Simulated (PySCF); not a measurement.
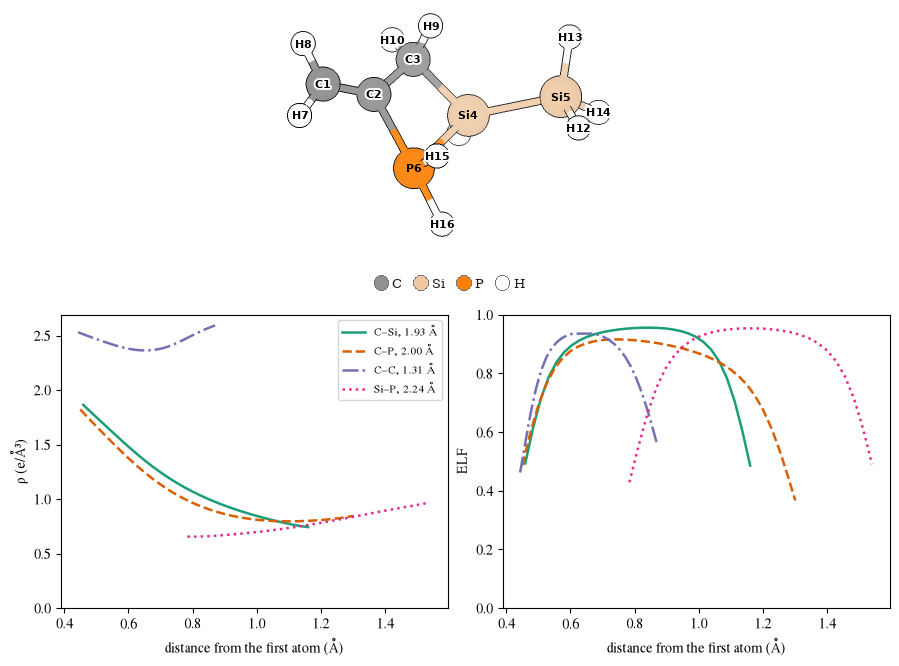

*C$_{3}$H$_{10}$PSi$_{2}$ (doublet). Total electron density and electron localisation function along straight lines between neighbouring atoms. The curves leave out the atomic cores. The structure is drawn too.*

Geometry: GFN2-xTB.

Computed with UKS B3LYP, pcH-1 on C H P Si, non-relativistic, mean-field spin-orbit, GIAO (PySCF 2.14.0, density-fitted response routines).

Input

```
{"job": {"kind": "epr", "basis": "pcH-1"}, "charge": 0, "multiplicity": 2}
C      2.959113    -0.092360    -0.090488
C      1.656317    -0.009398     0.051980
C      0.688871     1.044755    -0.359506
Si    -0.879924     0.452313     0.602291
Si    -2.790917     0.062706    -0.656284
P      0.496165    -1.234291     1.127807
H      3.516440    -0.922542     0.312543
H      3.528189     0.647013    -0.638126
H      0.550526     1.025188    -1.441671
H      1.039234     2.041993    -0.092343
H     -1.047305     1.285319     1.806678
H     -3.021112    -1.364031    -0.891334
H     -2.721160     0.712020    -1.967952
H     -3.960857     0.591606     0.042193
H      0.304612    -2.068651     0.032377
H     -0.325791    -2.162694     1.952873
```

Command:

```sh
OMP_NUM_THREADS=1 python probes_run.py task.json out
```

**What can be read from the curves?**

C–Si (1.93 Å): ρ at the midpoint is about 0.87 e/Å³; the ELF peaks at about 0.95 between the atoms: a shared electron pair.
C–P (2.00 Å): the density is about 0.81 e/Å³ at the midpoint; the ELF peaks at about 0.90 between the atoms: a shared electron pair.
C–C (1.31 Å): ρ at the midpoint is about 2.4 e/Å³; the ELF peaks at about 0.95 between the atoms: a multiple bond.
Si–P (2.24 Å): the density is about 0.74 e/Å³ at the midpoint; the ELF peaks at about 0.95 between the atoms, as expected for localised, covalent bonding.

Cost: the PySCF run behind this (16 atoms in its input) needed 2.4 min of wall time on one thread of AMD EPYC, with a peak memory of 0.97 GiB. The host was shared, so the time is rough.
